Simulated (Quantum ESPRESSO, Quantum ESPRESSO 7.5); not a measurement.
# ZrO2, fluorite type, strained in the (001) plane: a series in biaxial strain in the plane

Wanted: a table for ZrO2, fluorite type, strained in the (001) plane against biaxial strain in the plane, and what can be fitted to it.

Main program and level: Quantum ESPRESSO 7.5; plane-wave DFT, PBE, GBRV ultrasoft pseudopotentials.

### Step 1. The starting structure

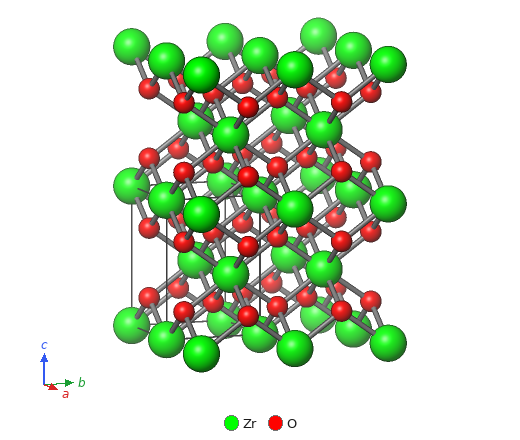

The starting structure, seen from the side, with the c axis up (zirconium green, oxygen red). 2×2×2 cells are drawn. Some periodic images of atoms are drawn too.

Set-up: The cubic cell is relaxed first; each member is held at its strain in the plane while the axis along [001] relaxes. pwcond (ikind = 0) gives the complex bands along [001] at three points across. Fixed occupations.

Members -2, -1, 0, 1 and 2 took the same steps and show in the table alone.

### Step 2. Relaxing cell and ions of the reference

The bulk crystal is relaxed in cell and atoms; the members are built on its lattice constants.

Contents of ref.vc.in:

```
&control
  prefix = 'ref.vc'
  outdir = './out'
  pseudo_dir = './pseudo'
  nstep = 40
  forc_conv_thr = 0.001
  calculation = 'vc-relax'
/
&system
  ibrav = 0
  nat = 6
  ntyp = 2
  ecutwfc = 50
  ecutrho = 250
  occupations = 'fixed'
/
&electrons
  conv_thr = 1e-10
  mixing_beta = 0.6
  electron_maxstep = 120
/
&ions
/
&cell
  press_conv_thr = 0.2
/
ATOMIC_SPECIES
  Zr  91.2240  zr_pbe_v1.uspp.F.UPF
  O   15.9990  o_pbe_v1.2.uspp.F.UPF
CELL_PARAMETERS angstrom
  3.62038671967512 0.00000000000000 0.00000000000000
  0.00000000000000 3.62038671967512 0.00000000000000
  0.00000000000000 0.00000000000000 5.12000000000000
ATOMIC_POSITIONS crystal
  Zr  0.000000000000 0.000000000000 0.000000000000
  O   0.500000000000 0.000000000000 0.250000000000
  O   0.000000000000 0.500000000000 0.250000000000
  Zr  0.500000000000 0.500000000000 0.500000000000
  O   0.500000000000 0.000000000000 0.750000000000
  O   0.000000000000 0.500000000000 0.750000000000
K_POINTS automatic
  6 6 6 0 0 0
```

Started as:

```console
> OMP_NUM_THREADS=1 mpirun -n 4 pw.x -nk 4 -in ref.vc.in > ref.vc.out
```

What it wrote:

```text
Program PWSCF v.7.5 starts
[citation notice left out]

     Parallel version (MPI & OpenMP), running on       4 processor cores
     Number of MPI processes:                 4
     Threads/MPI process:                     1

     MPI processes distributed on     1 nodes
[...]
Current dimensions of program PWSCF are:
     Max number of different atomic species (ntypx) = 10
     Max number of k-points (npk) =  40000
     Max angular momentum in pseudopotentials (lmaxx) =  4
     Found identity + ( -0.5000 -0.5000 -0.5000) symmetry
     This is a supercell, fractional translations are disabled
     Message from routine setup:
     using ibrav=0 with symmetry is DISCOURAGED, use correct ibrav instead

     K-points division:     npool     =       4
     Subspace diagonalization in iterative solution of the eigenvalue problem:
     a serial algorithm will be used

     G-vector sticks info
     --------------------
     sticks:   dense  smooth     PW     G-vecs:    dense   smooth      PW
     Sum         941     749    225                30149    21695    3609

     Using Slab Decomposition

     bravais-lattice index     =            0
     lattice parameter (alat)  =       6.8415  a.u.
     unit-cell volume          =     452.8731 (a.u.)^3
     number of atoms/cell      =            6
     number of atomic types    =            2
     number of electrons       =        48.00
     number of Kohn-Sham states=           24
     kinetic-energy cutoff     =      50.0000  Ry
     charge density cutoff     =     250.0000  Ry
     scf convergence threshold =      1.0E-10
     mixing beta               =       0.6000
     number of iterations used =            8  plain     mixing
     energy convergence thresh.=      1.0E-04
     force convergence thresh. =      1.0E-03
     press convergence thresh. =      2.0E-01
     Exchange-correlation= SLA  PW   PBE  PBE
                           (   1   4   3   4   0   0   0)
     nstep                     =           40

     celldm(1)=   6.841539  celldm(2)=   0.000000  celldm(3)=   0.000000
     celldm(4)=   0.000000  celldm(5)=   0.000000  celldm(6)=   0.000000

     crystal axes: (cart. coord. in units of alat)
               a(1) = (   1.000000   0.000000   0.000000 )
               a(2) = (   0.000000   1.000000   0.000000 )
               a(3) = (   0.000000   0.000000   1.414214 )

     reciprocal axes: (cart. coord. in units 2 pi/alat)
               b(1) = (  1.000000  0.000000  0.000000 )
               b(2) = (  0.000000  1.000000  0.000000 )
               b(3) = (  0.000000  0.000000  0.707107 )

     PseudoPot. # 1 for Zr read from file:
     ./pseudo/zr_pbe_v1.uspp.F.UPF
     Pseudo is Ultrasoft + core correction, Zval = 12.0
     Generated by new atomic code, or converted to UPF format
     Using radial grid of  887 points,  6 beta functions with:
                l(1) =   0
                l(2) =   0
                l(3) =   1
                l(4) =   1
                l(5) =   2
                l(6) =   2
     Q(r) pseudized with  6 coefficients,  rinner =    1.200   1.200   1.200
                                                       1.200   1.200

     PseudoPot. # 2 for O  read from file:
     ./pseudo/o_pbe_v1.2.uspp.F.UPF
     Pseudo is Ultrasoft + core correction, Zval =  6.0
     Generated by new atomic code, or converted to UPF format
     Using radial grid of  737 points,  5 beta functions with:
                l(1) =   0
                l(2) =   0
                l(3) =   1
                l(4) =   1
                l(5) =   2
     Q(r) pseudized with  8 coefficients,  rinner =    0.900   0.900   0.900
                                                       0.900   0.900

     atomic species   valence    mass     pseudopotential
     Zr               12.00    91.22400     Zr( 1.00)
     O                 6.00    15.99900     O ( 1.00)

     16 Sym. Ops., with inversion, found

   Cartesian axes

     site n.     atom                  positions (alat units)
         1        Zr     tau(   1) = (   0.0000000   0.0000000   0.0000000  )
         2        O      tau(   2) = (   0.5000000   0.0000000   0.3535534  )
         3        O      tau(   3) = (   0.0000000   0.5000000   0.3535534  )
         4        Zr     tau(   4) = (   0.5000000   0.5000000   0.7071068  )
         5        O      tau(   5) = (   0.5000000   0.0000000   1.0606602  )
         6        O      tau(   6) = (   0.0000000   0.5000000   1.0606602  )

     number of k points=    40
                       cart. coord. in units 2pi/alat
        k(    1) = (   0.0000000   0.0000000   0.0000000), wk =   0.0092593
        k(    2) = (   0.0000000   0.0000000   0.1178511), wk =   0.0185185
        k(    3) = (   0.0000000   0.0000000   0.2357023), wk =   0.0185185
        k(    4) = (   0.0000000   0.0000000  -0.3535534), wk =   0.0092593
        k(    5) = (   0.0000000   0.1666667   0.0000000), wk =   0.0370370
        k(    6) = (   0.0000000   0.1666667   0.1178511), wk =   0.0740741
        k(    7) = (   0.0000000   0.1666667   0.2357023), wk =   0.0740741
        k(    8) = (   0.0000000   0.1666667  -0.3535534), wk =   0.0370370
        k(    9) = (   0.0000000   0.3333333   0.0000000), wk =   0.0370370
        k(   10) = (   0.0000000   0.3333333   0.1178511), wk =   0.0740741
[...]
k(   40) = (  -0.5000000  -0.5000000  -0.3535534), wk =   0.0092593

     Dense  grid:    30149 G-vectors     FFT dimensions: (  36,  36,  50)

     Smooth grid:    21695 G-vectors     FFT dimensions: (  32,  32,  45)

     Estimated max dynamical RAM per process >      60.73 MB

     Estimated total dynamical RAM >     220.85 MB

     Check: negative core charge=   -0.000005

     Initial potential from superposition of free atoms

     starting charge      47.9957, renormalised to      48.0000

     negative rho (up, down):  1.197E-01 0.000E+00
     Starting wfcs are   42 randomized atomic wfcs

     total cpu time spent up to now is        1.4 secs

     per-process dynamical memory:    42.5 Mb

     Self-consistent Calculation

     iteration #  1     ecut=    50.00 Ry     beta= 0.60
     Davidson diagonalization with overlap
     ethr =  1.00E-02,  avg # of iterations =  1.5

     negative rho (up, down):  1.233E-01 0.000E+00

     total cpu time spent up to now is        1.9 secs

     total energy              =    -327.37821114 Ry
     estimated scf accuracy    <       2.32855044 Ry

     iteration #  2     ecut=    50.00 Ry     beta= 0.60
[...]
negative rho (up, down):  1.249E-01 0.000E+00

[...]
reciprocal axes: (cart. coord. in units 2 pi/alat)
               b(1) = (  1.000935  0.000000  0.000000 )
               b(2) = (  0.000000  1.000935  0.000000 )
               b(3) = (  0.000000  0.000000  0.707769 )

     PseudoPot. # 1 for Zr read from file:
     ./pseudo/zr_pbe_v1.uspp.F.UPF
     Pseudo is Ultrasoft + core correction, Zval = 12.0
     Generated by new atomic code, or converted to UPF format
     Using radial grid of  887 points,  6 beta functions with:
                l(1) =   0
                l(2) =   0
                l(3) =   1
                l(4) =   1
                l(5) =   2
                l(6) =   2
     Q(r) pseudized with  6 coefficients,  rinner =    1.200   1.200   1.200
                                                       1.200   1.200

     PseudoPot. # 2 for O  read from file:
     ./pseudo/o_pbe_v1.2.uspp.F.UPF
     Pseudo is Ultrasoft + core correction, Zval =  6.0
     Generated by new atomic code, or converted to UPF format
     Using radial grid of  737 points,  5 beta functions with:
                l(1) =   0
                l(2) =   0
                l(3) =   1
                l(4) =   1
                l(5) =   2
     Q(r) pseudized with  8 coefficients,  rinner =    0.900   0.900   0.900
                                                       0.900   0.900

     atomic species   valence    mass     pseudopotential
     Zr               12.00    91.22400     Zr( 1.00)
     O                 6.00    15.99900     O ( 1.00)

     16 Sym. Ops., with inversion, found

   Cartesian axes

     site n.     atom                  positions (alat units)
         1        Zr     tau(   1) = (   0.0000000   0.0000000   0.0000000  )
         2        O      tau(   2) = (   0.4995328   0.0000000   0.3532225  )
         3        O      tau(   3) = (   0.0000000   0.4995328   0.3532225  )
         4        Zr     tau(   4) = (   0.4995328   0.4995328   0.7064450  )
         5        O      tau(   5) = (   0.4995328   0.0000000   1.0596675  )
         6        O      tau(   6) = (   0.0000000   0.4995328   1.0596675  )

     number of k points=    40
                       cart. coord. in units 2pi/alat
        k(    1) = (   0.0000000   0.0000000   0.0000000), wk =   0.0092593
        k(    2) = (   0.0000000   0.0000000   0.1179615), wk =   0.0185185
        k(    3) = (   0.0000000   0.0000000   0.2359231), wk =   0.0185185
        k(    4) = (   0.0000000   0.0000000  -0.3538846), wk =   0.0092593
        k(    5) = (   0.0000000   0.1668226   0.0000000), wk =   0.0370370
        k(    6) = (   0.0000000   0.1668226   0.1179615), wk =   0.0740741
        k(    7) = (   0.0000000   0.1668226   0.2359231), wk =   0.0740741
        k(    8) = (   0.0000000   0.1668226  -0.3538846), wk =   0.0370370
        k(    9) = (   0.0000000   0.3336451   0.0000000), wk =   0.0370370
        k(   10) = (   0.0000000   0.3336451   0.1179615), wk =   0.0740741
[...]
k(   40) = (  -0.5004677  -0.5004677  -0.3538846), wk =   0.0092593

     Dense  grid:    30125 G-vectors     FFT dimensions: (  36,  36,  50)

     Smooth grid:    21615 G-vectors     FFT dimensions: (  32,  32,  45)

     Estimated max dynamical RAM per process >      61.12 MB

     Estimated total dynamical RAM >     222.41 MB

     Check: negative core charge=   -0.000004

     Initial potential from superposition of free atoms

     starting charge      47.9957, renormalised to      48.0000

     negative rho (up, down):  1.196E-01 0.000E+00
     Starting wfcs are   42 randomized atomic wfcs

     total cpu time spent up to now is       23.5 secs

     per-process dynamical memory:    50.6 Mb

     Self-consistent Calculation

     iteration #  1     ecut=    50.00 Ry     beta= 0.60
     Davidson diagonalization with overlap
     ethr =  1.00E-06,  avg # of iterations =  6.0

     negative rho (up, down):  1.231E-01 0.000E+00

     total cpu time spent up to now is       24.5 secs

     total energy              =    -327.42407453 Ry
     estimated scf accuracy    <       2.27586593 Ry

[...]
iteration # 25     ecut=    50.00 Ry     beta= 0.60
[...]
negative rho (up, down):  1.274E-01 0.000E+00

[...]
End of self-consistent calculation

          k = 0.0000 0.0000 0.0000 (  2725 PWs)   bands (ev):

   -36.1576 -36.0999 -14.6619 -14.1381 -14.1381 -13.9741 -13.9741 -13.9741
    -6.0859  -4.7471  -4.0458  -3.5689   6.1718   6.8618   6.8619   6.8619
     8.8846   8.8846  10.5191  10.5191  11.4800  11.4800  11.4800  12.0065

          k = 0.0000 0.0000 0.1180 (  2706 PWs)   bands (ev):

   -36.1538 -36.1038 -14.6216 -14.1273 -14.1273 -14.0273 -13.9852 -13.9852
    -5.9567  -4.6810  -4.1966  -3.6647   6.4421   6.9417   6.9417   7.1359
     8.6012   8.6012  10.7663  10.7663  10.8924  11.4850  11.4983  11.4983

          k = 0.0000 0.0000 0.2359 (  2682 PWs)   bands (ev):

   -36.1432 -36.1143 -14.5081 -14.1665 -14.0975 -14.0975 -14.0155 -14.0155
    -5.6019  -4.5931  -4.4928  -3.9107   7.1795   7.1795   7.2012   7.9032
     8.0693   8.0693   9.6477  10.3188  11.1699  11.1699  11.5147  11.5147

          k = 0.0000 0.0000-0.3539 (  2710 PWs)   bands (ev):

   -36.1288 -36.1288 -14.3437 -14.3437 -14.0567 -14.0567 -14.0567 -14.0567
    -5.1075  -5.1075  -4.2159  -4.2159   7.5655   7.5655   7.5655   7.5655
     8.3255   8.3255   9.0274   9.0274  11.4329  11.4329  11.4329  11.4329

          k = 0.0000 0.1668 0.0000 (  2695 PWs)   bands (ev):

   -36.1502 -36.1001 -14.5978 -14.2231 -14.1233 -14.0875 -13.9982 -13.9811
    -5.8397  -4.6609  -4.1257  -3.7471   6.4578   7.0063   7.0542   7.3591
     8.6264   8.9133  10.1961  10.6601  10.8929  10.9904  11.5155  11.8835

          k = 0.0000 0.1668 0.1180 (  2697 PWs)   bands (ev):

   -36.1468 -36.1035 -14.5739 -14.2011 -14.1480 -14.1138 -13.9907 -13.9907
    -5.7362  -4.6224  -4.2387  -3.8157   6.7015   7.1152   7.1152   7.5549
     8.4821   8.6056  10.4865  10.7689  10.8823  11.0437  11.0437  11.4211

[...]
highest occupied level (ev):    12.0065

!    total energy              =    -328.40569641 Ry
     estimated scf accuracy    <          8.0E-13 Ry

     The total energy is the sum of the following terms:
     one-electron contribution =     -49.19393231 Ry
     hartree contribution      =      54.84342003 Ry
     xc contribution           =     -65.13293769 Ry
     ewald contribution        =    -268.92224643 Ry

     convergence has been achieved in  25 iterations

     negative rho (up, down):  1.274E-01 0.000E+00

     Forces acting on atoms (cartesian axes, Ry/au):

     atom    1 type  1   force =     0.00000000    0.00000000    0.00000000
     atom    2 type  2   force =     0.00000000    0.00000000    0.00000000
     atom    3 type  2   force =     0.00000000    0.00000000    0.00000000
     atom    4 type  1   force =     0.00000000    0.00000000    0.00000000
     atom    5 type  2   force =     0.00000000    0.00000000   -0.00000000
     atom    6 type  2   force =     0.00000000    0.00000000   -0.00000000

     Total force =     0.000000     Total SCF correction =     0.000000
     SCF correction compared to forces is large: reduce conv_thr to get better values

     Computing stress (Cartesian axis) and pressure

     negative rho (up, down):  1.274E-01 0.000E+00
          total   stress  (Ry/bohr**3)                   (kbar)     P=       -0.00
  -0.00000000   0.00000000   0.00000000           -0.00        0.00        0.00
   0.00000000  -0.00000000   0.00000000            0.00       -0.00        0.00
   0.00000000   0.00000000  -0.00000001            0.00        0.00       -0.00

[...]
=------------------------------------------------------------------------------=
   JOB DONE.
=------------------------------------------------------------------------------=
```

Wall time 39 s (4 MPI ranks of AMD EPYC 9R14 (Zen 4), shared host); peak memory 0.42 GiB.

Little changed from the start: no atom moved by 0.005 Å and no cell edge by 0.1 %.

 The last row is no step: it is a fresh SCF in the final cell with a new plane-wave basis, +0 meV from the row before.

Numbers from this step:

```
free energy                    : -4468.1871 eV
valence top, on the run's zero : 12.01 eV
```

[end of part 1 of 7]

[Logs are printed without paths, hosts, clocks, repeated set-up lines and the standing remarks that a program may print on its own settings, such as how far it seeks lower states.]

[Hosts, paths, dates, database ids (printed as entryN), source tags and the programs' standing remarks are cut or masked in the printed files.]

[Maps of the electrostatic potential energy from the unnamed code leave out the sawtooth potential of an applied field or a dipole correction, so their vacuum need not be flat; planar profiles and work functions include it.]
